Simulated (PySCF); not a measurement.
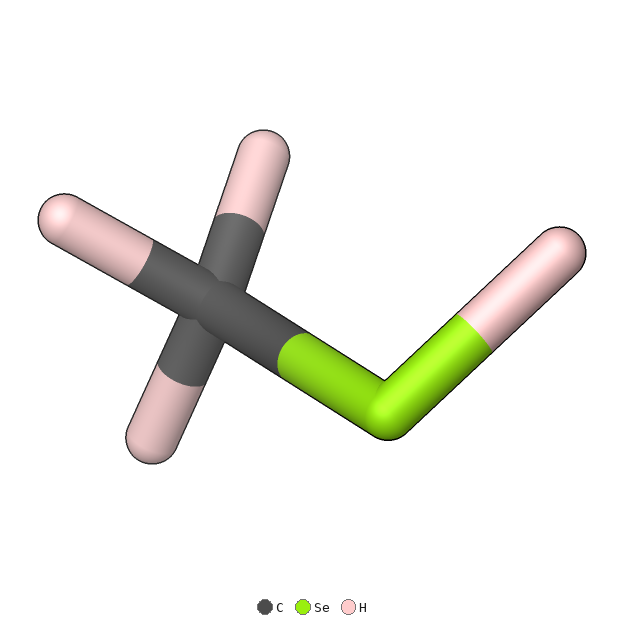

Geometry: a frame of a GFN2-xTB molecular-dynamics simulation, not a minimum. Method: PBE0/def2-SVPD, gas phase (PySCF 2.14.0). Excitations: vertical, linear response.

What does the calculation give?

The species is CH4Se (`C[SeH]`).
- dipole moment: 1.27 D
- HOMO energy (Kohn–Sham orbital): −6.66 eV
- LUMO energy (Kohn–Sham orbital): −0.95 eV
- HOMO–LUMO gap: 5.71 eV
- mean static polarisability: 47.0 bohr³
- lowest vertical singlet excitation: 4.09 eV
- its oscillator strength: 0.001
- brightest of the 5 lowest singlets: 7.27 eV
- its oscillator strength: 0.09

The TDDFT PBE0/def2-SVPD run behind this (6 atoms in its input) needed 9.4 s on one thread (processor not recorded).
